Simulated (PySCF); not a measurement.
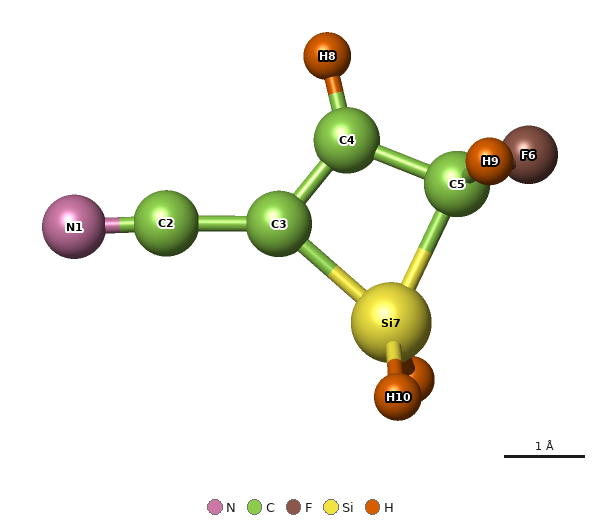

*The structure (ball-and-stick view, seen on its broad side; atoms are numbered from 1 in the order of the input).*

Bond lengths as drawn: C–C 1.36 to 1.51 Å, C–F 1.37 Å, C–H 1.10 to 1.11 Å, C–N 1.16 Å, C–Si 1.88 to 1.93 Å and H–Si 1.49 Å.

# Core-level calculation, with input and output: C₄H₄FNSi

C₄H₄FNSi, computed with delta-SCF UKS PBE, pcX-2 on the ionised atom, pcseg-1 elsewhere, spin-free X2C (PySCF 2.14.0).

Figures and captions count atoms from 1; the log counts them from 0 in places.

**Input file**
```
{"job": {"kind": "xps", "xc": "PBE"}, "charge": 0, "multiplicity": 1}
N      3.379042    -0.692101     0.571655
C      2.263290    -0.430392     0.386491
C      0.891450    -0.168035     0.154809
C      0.247201     1.025029     0.127229
C     -1.169395     0.751061    -0.306346
F     -2.121822     1.267588     0.533125
Si    -0.701066    -1.118724    -0.168098
H      0.660795     2.016954     0.352593
H     -1.364667     1.123358    -1.328851
H     -0.780559    -2.002411    -1.367789
H     -1.266122    -1.798388     1.029026
```

The first line tells a small driver script what to run in PySCF; the rest is the geometry in Å.

Machine: 1 CPU thread, shared host.

Run as:
```bash
OMP_NUM_THREADS=1 python <driver script> task.json out
```

**Log**
```
ground state, core basis on atom 0 (N), 153 functions
  cycle   1  E = -598.96561626  |g| = 5.48e-01
  cycle   2  E = -598.62854172  |g| = 1.32e+00
  cycle   3  E = -599.00011536  |g| = 3.69e-01
  cycle   4  E = -599.03139206  |g| = 7.52e-02
  cycle   5  E = -599.03235196  |g| = 3.23e-02
  cycle   6  E = -599.03253548  |g| = 9.95e-03
  cycle   7  E = -599.03256223  |g| = 3.78e-03
  cycle   8  E = -599.03256418  |g| = 1.93e-03
  cycle   9  E = -599.03256697  |g| = 3.45e-04
  E(ground) = -599.03292138 Eh
hole in N 1s of atom 0
  cycle   1  E = -583.47273841  |g| = 1.87e+00
[... 130 cycles left out ...]
  cycle   2  E = -593.66948298  |g| = 1.77e+00
  cycle   3  E = -594.78968968  |g| = 8.43e-01
  cycle   4  E = -595.03800912  |g| = 5.01e-01
  cycle   5  E = -595.12078939  |g| = 2.52e-01
  cycle   6  E = -595.14883983  |g| = 8.60e-02
  cycle   7  E = -595.15240268  |g| = 2.30e-02
  cycle   8  E = -595.15262153  |g| = 1.25e-02
  cycle   9  E = -595.15269956  |g| = 2.84e-03
  cycle  10  E = -595.15270247  |g| = 1.25e-03
  cycle  11  E = -595.15270250  |g| = 2.72e-04
  E(ion) = -595.15317984 Eh   <S^2> = 0.7528   hole on atom = 1.002   binding energy = 107.081 eV
  2p3/2 = 106.838 eV   2p1/2 = 107.463 eV
```

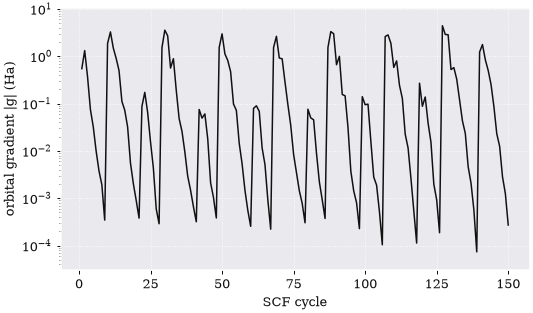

*Convergence of the self-consistent field: orbital gradient |g| against the SCF cycle.*

All cycles printed in the log are drawn one after another.

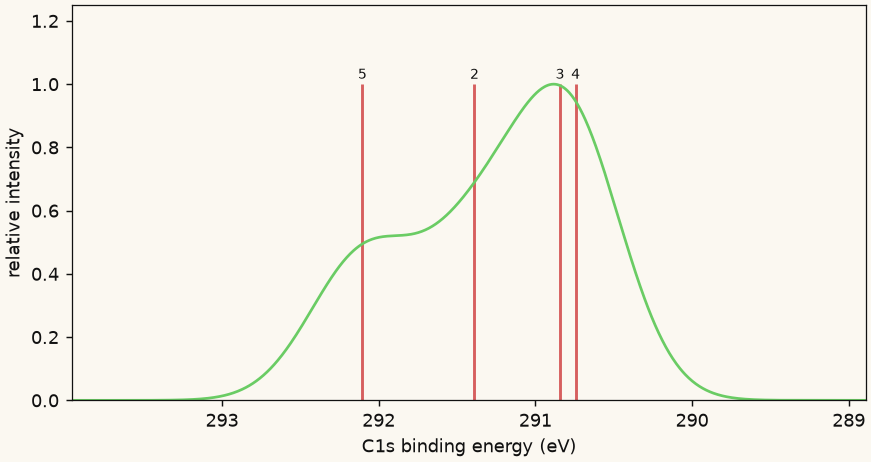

*C1s binding energies by ΔSCF of the atoms computed, labelled by atom number, with a Gaussian envelope of 0.8 eV full width.*

They run from 290.74 eV (atom 4) to 292.10 eV (atom 5).

**Summary**

```tsv
quantity	value
outcome	converged
wall time	35 s
peak memory	0.56 GiB
```

Hardware: one thread of Arm Neoverse V1. The machine was shared with other jobs.
